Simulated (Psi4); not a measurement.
# Interaction calculation of LiNaCl2 (part 1 of 2)

- system: LiNaCl2, SMILES [Li][Na].ClCl
- method: SSAPT0/aug-cc-pVDZ, RHF (Psi4 1.11)

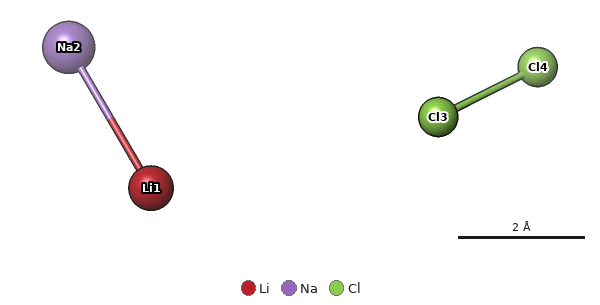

The structure (ball-and-stick view, seen at an oblique angle; atoms are numbered from 1 in the order of the input). Sticks mark near contacts.

### Results in brief

```tsv
quantity	value
outcome	converged
SCF energy	−1088.251622 hartree
basis functions	104
hardware	1 thread of Intel Xeon @ 2.60GHz (Ice Lake), 24 GiB of memory available, shared host
wall time	9.6 s
peak memory	0.33 GiB
```

### Input (job.in)
```
memory 1.6 GB

molecule mol {
  0 1
  Li     0.000000     0.000000    -1.405000
  Na     0.000000     0.000000     1.405000
  --
  0 1
  Cl    -1.683770     4.192350    -2.799410
  Cl    -3.175910     5.521110    -2.533710
  symmetry c1
  no_reorient
  no_com
}

set basis aug-cc-pVDZ
set scf_type df
set freeze_core true

energy_value = energy('ssapt0')
```

Launch command:
```bash
psi4 -n 1 job.in job.out
```

### The program's output
```
Psi4 1.11 release

   => Loading Basis Set <=

    Name: AUG-CC-PVDZ
    Role: ORBITAL
    Keyword: BASIS

   => Loading Basis Set <=

    Name: AUG-CC-PVDZ
    Role: ORBITAL
    Keyword: BASIS

  //>>>>>>>>>>>>>>>>>>>>>>>>>>>>>>>>>>>//
  //              Dimer HF             //
  //<<<<<<<<<<<<<<<<<<<<<<<<<<<<<<<<<<<//

   => Loading Basis Set <=

    Name: AUG-CC-PVDZ
    Role: ORBITAL
    Keyword: BASIS

         ---------------------------------------------------------
                                   SCF
                              RHF Reference
                        1 Threads,   1525 MiB Core
         ---------------------------------------------------------

  ==> Geometry <==

    Molecular point group: c1
    Full point group: C1

    Geometry (in Angstrom), charge = 0, multiplicity = 1:

       Center              X                  Y                   Z               Mass
    ------------   -----------------  -----------------  -----------------  -----------------
         LI           0.000000000000     0.000000000000    -1.405000000000     7.016003436600
         NA           0.000000000000     0.000000000000     1.405000000000    22.989769282000
         CL          -1.683770000000     4.192350000000    -2.799410000000    34.968852682000
         CL          -3.175910000000     5.521110000000    -2.533710000000    34.968852682000

  Running in c1 symmetry.

  Rotational constants: A =      0.21993  B =      0.00643  C =      0.00628 [cm^-1]
  Rotational constants: A =   6593.37102  B =    192.90179  C =    188.30773 [MHz]
  Nuclear repulsion =  121.216686331720368

  Charge       = 0
  Multiplicity = 1
  Electrons    = 48
  Nalpha       = 24
  Nbeta        = 24

  ==> Algorithm <==

  SCF Algorithm Type is DF.
  DIIS enabled.
  MOM disabled.
  Fractional occupation disabled.
  Guess Type is SAD.
  Energy threshold   = 1.00e-08
  Density threshold  = 1.00e-08
  Integral threshold = 1.00e-12

  ==> Primary Basis <==

  Basis Set: AUG-CC-PVDZ
    Blend: AUG-CC-PVDZ
    Number of shells: 42
    Number of basis functions: 104
    Number of Cartesian functions: 112
    Spherical Harmonics?: true
    Max angular momentum: 2

   => Loading Basis Set <=

    Name: (AUG-CC-PVDZ AUX)
    Role: JKFIT
    Keyword: DF_BASIS_SCF

  ==> Integral Setup <==

  DFHelper Memory: AOs need 0.037 GiB; user supplied 1.118 GiB.
  SCF_SUBTYPE=INCORE selected. In-core MEM_DF algorithm will be used.
  Using in-core AOs.

  ==> MemDFJK: Density-Fitted J/K Matrices <==

    J tasked:                   Yes
    K tasked:                   Yes
    wK tasked:                   No
    Memory [MiB]:              1144
    Algorithm:                 Core
    Schwarz Cutoff:           1E-12
    Mask sparsity (%):       0.0000
    Fitting Condition:        1E-10

   => Auxiliary Basis Set <=

  Basis Set: (AUG-CC-PVDZ AUX)
    Blend: AUG-CC-PVDZ-JKFIT + DEF2-UNIVERSAL-JKFIT
    Number of shells: 131
    Number of basis functions: 419
    Number of Cartesian functions: 497
    Spherical Harmonics?: true
    Max angular momentum: 4

  Minimum eigenvalue in the overlap matrix is 8.3052421576E-04.
  Reciprocal condition number of the overlap matrix is 1.5122370971E-04.
    Using symmetric orthogonalization.

  ==> Pre-Iterations <==

  SCF Guess: Superposition of Atomic Densities via on-the-fly atomic UHF (no occupation information).

   -------------------------
    Irrep   Nso     Nmo
   -------------------------
     A        104     104
   -------------------------
    Total     104     104
   -------------------------

  ==> Iterations <==

                           Total Energy        Delta E     RMS |[F,P]|

   @DF-RHF iter SAD: -1087.87716725953715   -1.08788e+03   0.00000e+00
   @DF-RHF iter   1: -1087.77353999460433    1.03627e-01   4.20619e-03 DIIS/ADIIS
   @DF-RHF iter   2: -1083.45816430747732    4.31538e+00   1.23607e-02 DIIS/ADIIS
   @DF-RHF iter   3: -1088.19892299134517   -4.74076e+00   1.46963e-03 DIIS/ADIIS
   @DF-RHF iter   4: -1088.23542965502247   -3.65067e-02   1.12656e-03 DIIS/ADIIS
   @DF-RHF iter   5: -1088.24484825960167   -9.41860e-03   7.33833e-04 DIIS/ADIIS
   @DF-RHF iter   6: -1088.25093266102431   -6.08440e-03   1.56939e-04 DIIS/ADIIS
   @DF-RHF iter   7: -1088.25147520692099   -5.42546e-04   8.84937e-05 DIIS
   @DF-RHF iter   8: -1088.25161069957062   -1.35493e-04   1.62641e-05 DIIS
   @DF-RHF iter   9: -1088.25162160667219   -1.09071e-05   3.92138e-06 DIIS
   @DF-RHF iter  10: -1088.25162217968636   -5.73014e-07   1.60259e-06 DIIS
   @DF-RHF iter  11: -1088.25162223432653   -5.46402e-08   4.88474e-07 DIIS
   @DF-RHF iter  12: -1088.25162223853113   -4.20459e-09   1.42691e-07 DIIS
   @DF-RHF iter  13: -1088.25162223896905   -4.37922e-10   3.78759e-08 DIIS
   @DF-RHF iter  14: -1088.25162223903544   -6.63931e-11   1.70018e-08 DIIS
   @DF-RHF iter  15: -1088.25162223904726   -1.18234e-11   5.36780e-09 DIIS
  Energy and wave function converged.

  ==> Post-Iterations <==

    Orbital Energies [Eh]
    ---------------------

    Doubly Occupied:

       1A   -104.898096     2A   -104.898031     3A    -40.460295
       4A    -10.621379     5A    -10.621267     6A     -8.089562
       7A     -8.089348     8A     -8.084345     9A     -8.084343
      10A     -8.084275    11A     -8.084265    12A     -2.781565
      13A     -2.452822    14A     -1.502210    15A     -1.501716
      16A     -1.501710    17A     -1.215211    18A     -1.019930
      19A     -0.593909    20A     -0.565834    21A     -0.565732
      22A     -0.446873    23A     -0.446747    24A     -0.174919

    Virtual:

      25A      0.000218    26A      0.010215    27A      0.010495
      28A      0.012486    29A      0.013436    30A      0.018384
      31A      0.019522    32A      0.021351    33A      0.028051
      34A      0.040572    35A      0.042997    36A      0.046056
      37A      0.063284    38A      0.069783    39A      0.074170
      40A      0.094187    41A      0.122647    42A      0.129624
      43A      0.130212    44A      0.143114    45A      0.146059
      46A      0.149615    47A      0.152750    48A      0.154951
      49A      0.159056    50A      0.164100    51A      0.171147
      52A      0.175939    53A      0.179674    54A      0.187946
      55A      0.206855    56A      0.212453    57A      0.220565
      58A      0.236069    59A      0.238455    60A      0.247226
      61A      0.294884    62A      0.305454    63A      0.310253
      64A      0.324711    65A      0.376565    66A      0.391566
      67A      0.392339    68A      0.402121    69A      0.402817
      70A      0.405088    71A      0.408685    72A      0.421983
      73A      0.427845    74A      0.447296    75A      0.534710
      76A      0.538200    77A      0.541421    78A      0.577693
      79A      0.589804    80A      0.613796    81A      0.615388
      82A      0.629767    83A      0.689971    84A      0.694435
      85A      0.718219    86A      0.829677    87A      0.881185
      88A      0.892500    89A      0.990210    90A      1.000839
      91A      1.007379    92A      1.097879    93A      1.193239
      94A      1.344472    95A      1.348769    96A      1.349359
      97A      1.356129    98A      1.374538    99A      1.400491
     100A      1.405059   101A      1.458063   102A      1.461822
     103A      1.570184   104A      1.837824

    Final Occupation by Irrep:
              A
    DOCC [    24 ]
    NA   [    24 ]
    NB   [    24 ]

  @DF-RHF Final Energy: -1088.25162223904726

   => Energetics <=

    Nuclear Repulsion Energy =            121.2166863317203678
    One-Electron Energy =               -1749.3678459548839328
    Two-Electron Energy =                 539.8995373841163428
    Total Energy =                      -1088.2516222390472649

Computation Completed

Properties will be evaluated at   0.000000,   0.000000,   0.000000 [a0]

Properties computed using the SCF density matrix

 Multipole Moments:

 ------------------------------------------------------------------------------------
     Multipole            Electronic (a.u.)      Nuclear  (a.u.)        Total (a.u.)
 ------------------------------------------------------------------------------------

 L = 1.  Multiply by 2.5417464519 to convert [e a0] to [Debye]
 Dipole X            :        156.0851669         -156.1188924           -0.0337255
 Dipole Y            :       -312.0566305          312.0482452           -0.0083852
 Dipole Z            :        150.4044105         -150.0877937            0.3166168
 Magnitude           :                                                    0.3185184

 ------------------------------------------------------------------------------------

	total time  =          3 seconds =       0.05 minutes

  //>>>>>>>>>>>>>>>>>>>>>>>>>>>>>>>>>>>//
  //            Monomer A HF           //
  //<<<<<<<<<<<<<<<<<<<<<<<<<<<<<<<<<<<//

  ==> Geometry <==

    Molecular point group: c1
    Full point group: C1

    Geometry (in Angstrom), charge = 0, multiplicity = 1:

       Center              X                  Y                   Z               Mass
    ------------   -----------------  -----------------  -----------------  -----------------
         LI           0.000000000000     0.000000000000    -1.405000000000     7.016003436600
         NA           0.000000000000     0.000000000000     1.405000000000    22.989769282000
      Gh(CL)         -1.683770000000     4.192350000000    -2.799410000000    34.968852682000
      Gh(CL)         -3.175910000000     5.521110000000    -2.533710000000    34.968852682000

  Running in c1 symmetry.

  Rotational constants: A =      0.21993  B =      0.00643  C =      0.00628 [cm^-1]
  Rotational constants: A =   6593.37102  B =    192.90179  C =    188.30773 [MHz]
  Nuclear repulsion =    6.214536637761565

  Charge       = 0
  Multiplicity = 1
  Electrons    = 14
  Nalpha       = 7
  Nbeta        = 7

  ==> Iterations <==

                           Total Energy        Delta E     RMS |[F,P]|

   @DF-RHF iter SAD:  -169.06470428787472   -1.69065e+02   0.00000e+00
   @DF-RHF iter   1:  -169.27956662177866   -2.14862e-01   4.80977e-04 DIIS/ADIIS
   @DF-RHF iter   2:  -169.28562370024196   -6.05708e-03   1.00945e-04 DIIS/ADIIS
   @DF-RHF iter   3:  -169.28612506045638   -5.01360e-04   3.50210e-05 DIIS
   @DF-RHF iter   4:  -169.28618163145464   -5.65710e-05   5.00680e-06 DIIS
   @DF-RHF iter   5:  -169.28618323308478   -1.60163e-06   8.93255e-07 DIIS
   @DF-RHF iter   6:  -169.28618328886148   -5.57767e-08   9.75110e-08 DIIS
   @DF-RHF iter   7:  -169.28618328944128   -5.79803e-10   1.41883e-08 DIIS
   @DF-RHF iter   8:  -169.28618328945427   -1.29887e-11   1.64325e-09 DIIS
  Energy and wave function converged.

  ==> Post-Iterations <==

    Final Occupation by Irrep:
              A
    DOCC [     7 ]
    NA   [     7 ]
    NB   [     7 ]

  @DF-RHF Final Energy:  -169.28618328945427

   => Energetics <=

    Nuclear Repulsion Energy =              6.2145366377615652
    One-Electron Energy =                -250.2620074462549837
    Two-Electron Energy =                  74.7612875190391435
    Total Energy =                       -169.2861832894542715

Computation Completed

Properties will be evaluated at   0.000000,   0.000000,   0.000000 [a0]

Properties computed using the SCF density matrix

 Multipole Moments:

 ------------------------------------------------------------------------------------
     Multipole            Electronic (a.u.)      Nuclear  (a.u.)        Total (a.u.)
```
